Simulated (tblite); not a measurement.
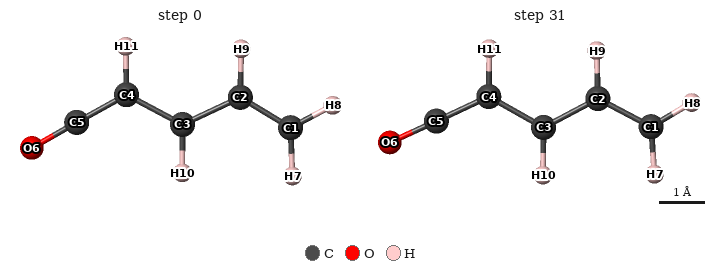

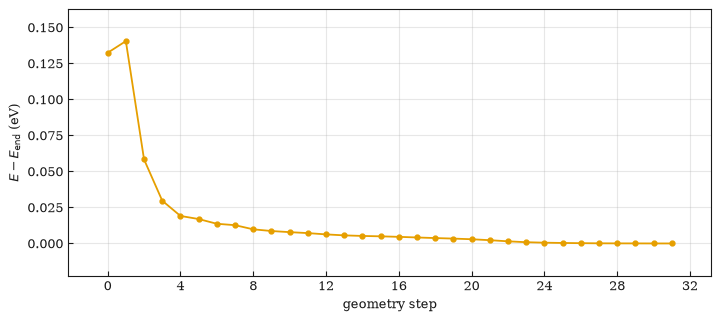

First and last geometry of a relaxation of C5H5O (multiplicity 2), with the history of the run. Style: ball-and-stick. Shown face on.

Method: GFN2-xTB geometry optimisation, gas phase in tblite. 

Read the history and describe the run.

Answer. It converged. The largest move after the best rigid fit is that of O6, 0.13 Å. Largest moves by element: O 0.13 Å, H 0.11 Å, C 0.07 Å. Near-neighbour distances that change, for instance: C2–C3 1.452 → 1.398 Å, C1–C2 1.321 → 1.355 Å, C4–C5 1.293 → 1.315 Å, C1–H7 1.093 → 1.076 Å. Bond angles that change, for instance: C2–C3–C4 126.9° → 122.6°, C2–C3–H10 115.8° → 119.2°, C3–C4–C5 123.0° → 125.5°. The energy falls by 0.132 eV in 31 geometry steps. The run took 0.12 s on 1 thread of Arm Neoverse V1, on a shared host.
